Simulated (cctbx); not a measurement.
# Structure factors of BePd: free atoms against the crystal

BePd (space group Pm3̄m, No. 221); a = 2.833 Å. Static structure factors of the conventional cell, from a density by PBE in GPAW (a 450 eV cutoff and 8 × 8 × 8 k-points), are set against those of free spherical atoms at the same places. The cell and the atoms were relaxed with PBE first. The right panel gives the relative changes of the structure factors for X-rays and for electrons, without the weakest reflections.

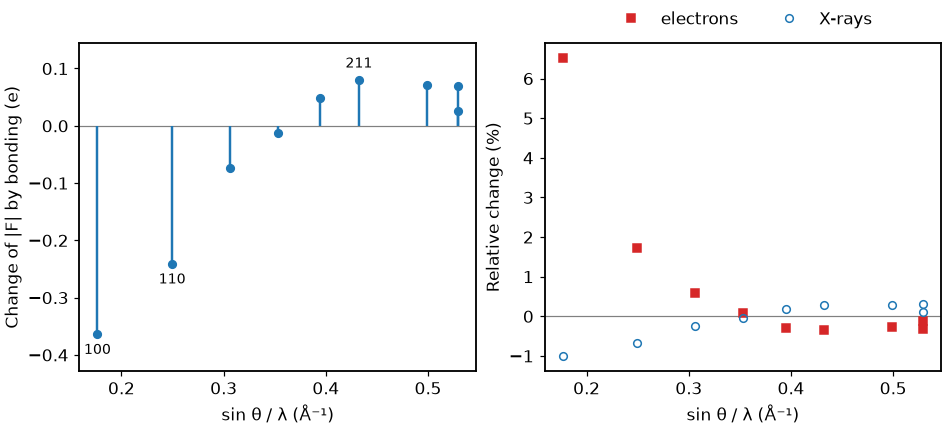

Among the reflections shown the largest change is on 100: |F| goes from 36.41 to 36.04 e, a change of −1.0 %. Past 0.35 Å⁻¹ no reflection shown changes by more than 0.08 e. Bonding rearranges the outer electrons, which are spread out and therefore scatter to small angles alone. Electrons feel the nuclei and the electrons together, and at low angles the two nearly cancel, so the same change of density weighs more: for electrons the structure factor of 100 changes by 6.5 %, for X-rays by −1.0 %.

Whether BePd takes this structure at room conditions isn't tested here.

Unless a measurement is named, the values are calculated.

Measured cost of this study's runs, whether or not they are used above (BePd), on shared hosts:

| program | run | level | atoms | k-mesh | cutoff | hardware | wall time |
| --- | --- | --- | --- | --- | --- | --- | --- |
| GPAW | SCF and density | PBE | 2 | 8×8×8 | 450 eV | 4 MPI ranks of Arm Neoverse V2 | 4.2 s |
| cctbx | structure factors | – | – | – | – | 1 thread of Arm Neoverse V2 | 0.26 s |

Each time is that of one step. Some steps read the files of earlier runs, which need not all be listed here.
